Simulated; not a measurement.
# 1T-MnO₂ monolayer from above and from the side

1T-MnO₂ monolayer; a = 2.884 Å in the plane. The picture shows the structure after relaxing cell and atoms with PBE+U with D3(BJ) dispersion.

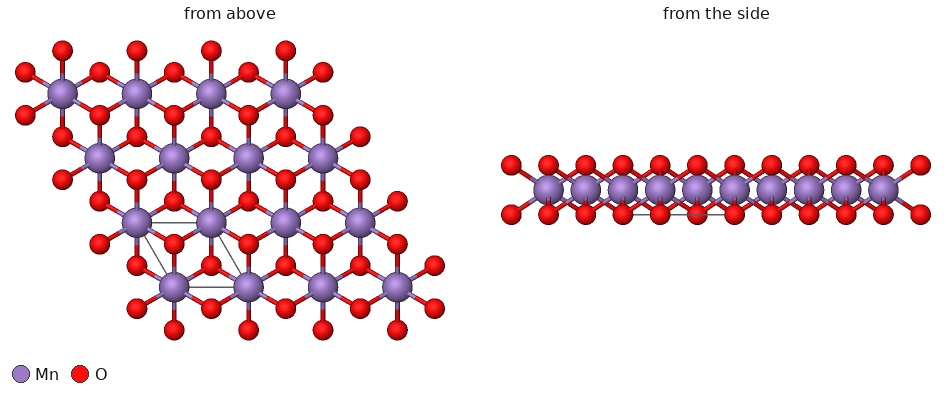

From bottom to top the planes hold O, Mn, O, and the layer measures 1.91 Å from the lowest to the highest nuclei. Each Mn has six O neighbours, 1.92 Å away, at the corners of a distorted octahedron. Seen from above, the upper and lower neighbours of Mn show at different places, turned by about 60°, which tells the octahedron from a prism.

The run (cell relaxation, PBE+U-D3(BJ), spin-polarised, MnO2, 3 atoms, k-mesh 12×12×1, cutoff 420 eV) took 37 s on 2 threads of Intel Xeon 6975P-C (Granite Rapids), shared host.
